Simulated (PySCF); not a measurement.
# C2H4BrClSi: core binding energies at several levels of theory, part 4 of 4

PySCF 2.14.0. Atoms count from 0.

### 10 Core holes by ΔSCF: SCAN, non-relativistic

The job: settings as JSON, then the geometry in Å.

```
{"job": {"kind": "xps", "x2c": false}, "charge": 0, "multiplicity": 1}
Cl    -1.049521    -1.711718    -1.243632
C     -0.415284    -0.745926     0.089146
Br    -0.839415    -1.479656     1.821708
C     -0.613200     0.761687    -0.044254
Si     1.176769     0.215952    -0.135032
H     -0.974465     1.279890     0.850684
H     -1.122120     1.081018    -0.960808
H      2.052080     0.415916     1.043198
H      1.838992     0.161893    -1.459270
```

Level: delta-SCF UKS SCAN, pcX-2 on the ionised atom, pcseg-1 elsewhere, non-relativistic.

Output:

```text
ground state, core basis on atom 0 (Cl), 153 functions
  cycle   1  E = -3402.06319732  |g| = 5.74e-01
  cycle   2  E = -3402.02321960  |g| = 4.90e-01
  cycle   3  E = -3402.08209465  |g| = 2.24e-01
  cycle   4  E = -3402.09553421  |g| = 6.97e-02
  cycle   5  E = -3402.09672969  |g| = 1.67e-02
  cycle   6  E = -3402.09679696  |g| = 6.65e-03
  cycle   7  E = -3402.09680600  |g| = 1.16e-03
  cycle   8  E = -3402.09680743  |g| = 6.54e-04
  cycle   9  E = -3402.09680425  |g| = 1.11e-04
  E(ground) = -3402.26304430 Eh
hole in Cl 1s of atom 0
  cycle   1  E = -3297.27010732  |g| = 5.42e+00
  cycle   2  E = -3296.98616109  |g| = 2.42e+00
  cycle   3  E = -3297.19708004  |g| = 1.46e+00
  cycle   4  E = -3298.44586165  |g| = 3.42e-01
  cycle   5  E = -3298.45923277  |g| = 3.09e-01
  cycle   6  E = -3298.50774087  |g| = 5.66e-02
  cycle   7  E = -3298.50922580  |g| = 2.36e-02
  cycle   8  E = -3298.50951170  |g| = 7.59e-03
  cycle   9  E = -3298.50954113  |g| = 1.98e-03
  cycle  10  E = -3298.50954478  |g| = 4.66e-04
  E(ion) = -3298.68379789 Eh   <S^2> = 0.7530   hole on atom = 1.000   binding energy = 2818.535 eV
hole in Cl 2p of atom 0
  cycle   1  E = -3394.02615531  |g| = 1.70e+00
  cycle   2  E = -3393.30646226  |g| = 1.64e+00
  cycle   3  E = -3394.17374077  |g| = 7.07e-01
  cycle   4  E = -3394.46309954  |g| = 2.59e-01
  cycle   5  E = -3394.48598349  |g| = 1.44e-01
  cycle   6  E = -3394.49642695  |g| = 3.12e-02
  cycle   7  E = -3394.49688796  |g| = 1.29e-02
  cycle   8  E = -3394.49697282  |g| = 3.52e-03
  cycle   9  E = -3394.49698068  |g| = 6.82e-04
  cycle  10  E = -3394.49698254  |g| = 4.00e-04
  E(ion) = -3394.67122922 Eh   <S^2> = 0.7522   hole on atom = 1.001   binding energy = 206.584 eV
  2p3/2 = 205.975 eV   2p1/2 = 207.602 eV
ground state, core basis on atom 1 (C), 142 functions
  cycle   1  E = -3402.08062237  |g| = 4.74e-02
  cycle   2  E = -3402.08033368  |g| = 4.29e-02
  cycle   3  E = -3402.08069141  |g| = 2.57e-02
  cycle   4  E = -3402.08083334  |g| = 9.71e-03
  cycle   5  E = -3402.08086265  |g| = 9.93e-04
  cycle   6  E = -3402.08086256  |g| = 2.82e-04
  E(ground) = -3402.26140914 Eh
hole in C 1s of atom 1
  cycle   1  E = -3390.72839798  |g| = 1.53e+00
  cycle   2  E = -3388.72082770  |g| = 2.55e+00
  cycle   3  E = -3391.21515619  |g| = 4.95e-01
  cycle   4  E = -3391.30109970  |g| = 2.52e-01
  cycle   5  E = -3391.33289687  |g| = 5.96e-02
  cycle   6  E = -3391.33460017  |g| = 2.14e-02
  cycle   7  E = -3391.33485535  |g| = 6.83e-03
  cycle   8  E = -3391.33489607  |g| = 2.98e-03
  cycle   9  E = -3391.33491240  |g| = 1.75e-03
  cycle  10  E = -3391.33491810  |g| = 6.34e-04
  cycle  11  E = -3391.33491412  |g| = 3.84e-04
  E(ion) = -3391.50948034 Eh   <S^2> = 0.7887   hole on atom = 1.000   binding energy = 292.575 eV
ground state, core basis on atom 3 (C), 142 functions
  cycle   1  E = -3402.07568930  |g| = 3.96e-02
  cycle   2  E = -3402.07565262  |g| = 1.82e-02
  cycle   3  E = -3402.07564063  |g| = 1.86e-02
  cycle   4  E = -3402.07573670  |g| = 2.87e-03
  cycle   5  E = -3402.07573609  |g| = 9.83e-04
  cycle   6  E = -3402.07573976  |g| = 1.02e-04
  E(ground) = -3402.25700598 Eh
hole in C 1s of atom 3
  cycle   1  E = -3390.80955384  |g| = 1.51e+00
  cycle   2  E = -3389.65422504  |g| = 2.09e+00
  cycle   3  E = -3391.29107546  |g| = 4.55e-01
  cycle   4  E = -3391.31295663  |g| = 4.08e-01
  cycle   5  E = -3391.39514930  |g| = 8.00e-02
  cycle   6  E = -3391.39786639  |g| = 1.70e-02
  cycle   7  E = -3391.39802943  |g| = 6.18e-03
  cycle   8  E = -3391.39805598  |g| = 2.11e-03
  cycle   9  E = -3391.39806007  |g| = 1.19e-03
  cycle  10  E = -3391.39806549  |g| = 4.80e-04
  E(ion) = -3391.57668316 Eh   <S^2> = 0.7720   hole on atom = 1.000   binding energy = 290.626 eV
ground state, core basis on atom 4 (Si), 153 functions
  cycle   1  E = -3402.11233300  |g| = 2.58e-02
  cycle   2  E = -3402.11230517  |g| = 1.88e-02
  cycle   3  E = -3402.11236852  |g| = 1.12e-02
  cycle   4  E = -3402.11239656  |g| = 4.29e-03
  cycle   5  E = -3402.11239878  |g| = 9.93e-04
  cycle   6  E = -3402.11240209  |g| = 1.61e-04
  E(ground) = -3402.25267251 Eh
hole in Si 1s of atom 4
  cycle   1  E = -3333.32867476  |g| = 4.32e+00
  cycle   2  E = -3332.81992207  |g| = 2.36e+00
  cycle   3  E = -3333.44713854  |g| = 1.11e+00
  cycle   4  E = -3334.31718455  |g| = 3.49e-01
  cycle   5  E = -3334.36849538  |g| = 2.13e-01
  cycle   6  E = -3334.38759673  |g| = 9.49e-02
  cycle   7  E = -3334.39264739  |g| = 1.50e-02
  cycle   8  E = -3334.39277830  |g| = 5.64e-03
  cycle   9  E = -3334.39279405  |g| = 2.19e-03
  cycle  10  E = -3334.39279755  |g| = 7.01e-04
  cycle  11  E = -3334.39279633  |g| = 3.93e-04
  E(ion) = -3334.53892720 Eh   <S^2> = 0.7537   hole on atom = 1.000   binding energy = 1842.585 eV
hole in Si 2p of atom 4
  cycle   1  E = -3397.81863229  |g| = 1.23e+00
  cycle   2  E = -3397.24476356  |g| = 1.38e+00
  cycle   3  E = -3398.02294748  |g| = 4.17e-01
  cycle   4  E = -3398.14286230  |g| = 1.27e-01
  cycle   5  E = -3398.14583755  |g| = 1.01e-01
  cycle   6  E = -3398.15127571  |g| = 2.17e-02
  cycle   7  E = -3398.15148489  |g| = 1.05e-02
  cycle   8  E = -3398.15154285  |g| = 2.21e-03
  cycle   9  E = -3398.15154763  |g| = 6.50e-04
  cycle  10  E = -3398.15154852  |g| = 3.75e-04
  E(ion) = -3398.30228662 Eh   <S^2> = 0.7529   hole on atom = 1.002   binding energy = 107.495 eV
  2p3/2 = 107.267 eV   2p1/2 = 107.884 eV
```

Wall time 30 s (1 thread of Arm Neoverse V1, shared host); peak memory 0.51 GiB.

The holes in one table. −ε is the ground-state orbital energy:

| hole | stands for | environment | ΔSCF (eV; 2p as the shell's mean) | −ε (eV) | ⟨S²⟩ |
| --- | --- | --- | --- | --- | --- |
| Cl1s on Cl0 | Cl0 | chlorine bonded to C | 2818.53 | 2753.9 | 0.753 |
| Cl2p on Cl0 | Cl0 | chlorine bonded to C | 206.52 | 193.6 | 0.752 |
| C1s on C1 | C1 | three-membered-ring carbon bearing a halogen | 292.57 | 276.6 | 0.789 |
| C1s on C3 | C3 | three-membered-ring carbon | 290.63 | 274.2 | 0.772 |
| Si1s on Si4 | Si4 | silicon bonded to 2 C, 2 H, in a 3-membered ring | 1842.58 | 1789.9 | 0.754 |
| Si2p on Si4 | Si4 | silicon bonded to 2 C, 2 H, in a 3-membered ring | 107.47 | 96.9 | 0.753 |

With the spin-orbit splitting: Cl0 2p3/2 205.98, 2p1/2 207.60 eV; Si4 2p3/2 107.27, 2p1/2 107.88 eV. The table gives each 2p level as the mean over the whole 2p shell (two parts 2p3/2, one part 2p1/2), which differs a little from the single hole in the log.

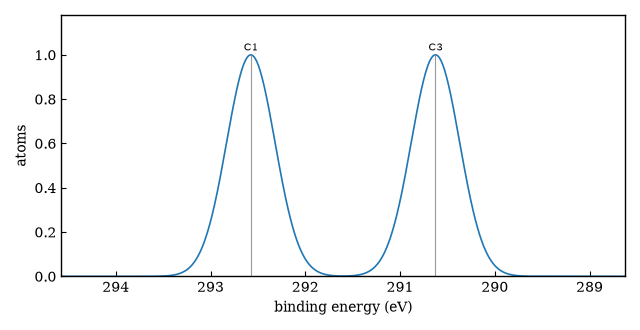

The C1s photoelectron lines, weighted by the number of atoms. Lines are broadened to a width of 0.60 eV (Gaussian).

### 11 What came out

The summary covers parts 1 to 4.

```
                                                  quantity                    value
                                               point group                       C1
                      rotational constants (main isotopes)     2.45, 1.51, 1.07 GHz
                          C1s binding energies, SCAN/pcX-2  C1 292.67, C3 290.72 eV
                         Cl1s binding energies, SCAN/pcX-2           Cl0 2828.57 eV
                         Cl2p binding energies, SCAN/pcX-2            Cl0 206.53 eV
                         Si1s binding energies, SCAN/pcX-2           Si4 1846.92 eV
                         Si2p binding energies, SCAN/pcX-2            Si4 107.42 eV
                         C1s binding energies, B3LYP/pcX-2  C1 292.56, C3 290.71 eV
                        Cl1s binding energies, B3LYP/pcX-2           Cl0 2826.17 eV
                        Cl2p binding energies, B3LYP/pcX-2            Cl0 206.09 eV
                        Si1s binding energies, B3LYP/pcX-2           Si4 1845.54 eV
                        Si2p binding energies, B3LYP/pcX-2            Si4 107.35 eV
                          C1s binding energies, PBE0/pcX-2  C1 292.24, C3 290.25 eV
                         Cl1s binding energies, PBE0/pcX-2           Cl0 2825.60 eV
                         Cl2p binding energies, PBE0/pcX-2            Cl0 205.94 eV
                         Si1s binding energies, PBE0/pcX-2           Si4 1844.72 eV
                         Si2p binding energies, PBE0/pcX-2            Si4 107.04 eV
                           C1s binding energies, PBE/pcX-2  C1 291.76, C3 289.87 eV
                          Cl1s binding energies, PBE/pcX-2           Cl0 2824.08 eV
                          Cl2p binding energies, PBE/pcX-2            Cl0 205.45 eV
                          Si1s binding energies, PBE/pcX-2           Si4 1843.52 eV
                          Si2p binding energies, PBE/pcX-2            Si4 106.66 eV
                           Cl1s binding energies, HF/pcX-2           Cl0 2829.61 eV
                           Cl2p binding energies, HF/pcX-2            Cl0 206.00 eV
C1s binding energies, HF/pcX-2 (standing for 1 of 2 atoms)             C3 290.43 eV
                           Si1s binding energies, HF/pcX-2           Si4 1847.88 eV
                           Si2p binding energies, HF/pcX-2            Si4 106.96 eV
                          C1s binding energies, SCAN/pcX-1  C1 292.65, C3 290.72 eV
                         Cl1s binding energies, SCAN/pcX-1           Cl0 2828.59 eV
                         Cl2p binding energies, SCAN/pcX-1            Cl0 206.63 eV
                         Si1s binding energies, SCAN/pcX-1           Si4 1846.99 eV
                         Si2p binding energies, SCAN/pcX-1            Si4 107.60 eV
                      C1s binding energies, SCAN/def2-TZVP  C1 293.12, C3 291.16 eV
                     Cl1s binding energies, SCAN/def2-TZVP           Cl0 2832.74 eV
                     Cl2p binding energies, SCAN/def2-TZVP            Cl0 207.08 eV
                     Si1s binding energies, SCAN/def2-TZVP           Si4 1850.77 eV
                     Si2p binding energies, SCAN/def2-TZVP            Si4 107.69 eV
        C1s binding energies, SCAN/pcX-2, non-relativistic  C1 292.57, C3 290.63 eV
       Cl1s binding energies, SCAN/pcX-2, non-relativistic           Cl0 2818.53 eV
       Cl2p binding energies, SCAN/pcX-2, non-relativistic            Cl0 206.52 eV
       Si1s binding energies, SCAN/pcX-2, non-relativistic           Si4 1842.58 eV
       Si2p binding energies, SCAN/pcX-2, non-relativistic            Si4 107.47 eV
```

Single values in the summary come from the first sound run of each kind (SCAN/pcX-2), which need not be the best level. The start of the PBE0/def2-SVP relaxation was shaken at random by about 0.01 Å, so part of the energy gained, and of the first lengths quoted, undoes that. Relaxing lowered the energy by 0.108 eV in 5 steps; the close pair that moved most is Si4–H8, from 1.418 to 1.482 Å. No frequency check was run at this level, so the end point may be a saddle. At SCAN/pcX-2: The C1s levels kept as sound span 1.95 eV, from C3 (three-membered-ring carbon) up to C1 (three-membered-ring carbon bearing a halogen). At B3LYP/pcX-2: C1 (three-membered-ring carbon bearing a halogen) binds its C1s electron 1.85 eV more tightly than C3 (three-membered-ring carbon). At PBE0/pcX-2: C1 (three-membered-ring carbon bearing a halogen) binds its C1s electron 1.99 eV more tightly than C3 (three-membered-ring carbon). At PBE/pcX-2: The C1s levels kept as sound span 1.90 eV, from C3 (three-membered-ring carbon) up to C1 (three-membered-ring carbon bearing a halogen). At SCAN/pcX-1: C1 (three-membered-ring carbon bearing a halogen) binds its C1s electron 1.93 eV more tightly than C3 (three-membered-ring carbon). At SCAN/def2-TZVP: The C1s levels kept as sound span 1.97 eV, from C3 (three-membered-ring carbon) up to C1 (three-membered-ring carbon bearing a halogen). At SCAN/pcX-2, non-relativistic: C1 (three-membered-ring carbon bearing a halogen) binds its C1s electron 1.95 eV more tightly than C3 (three-membered-ring carbon).
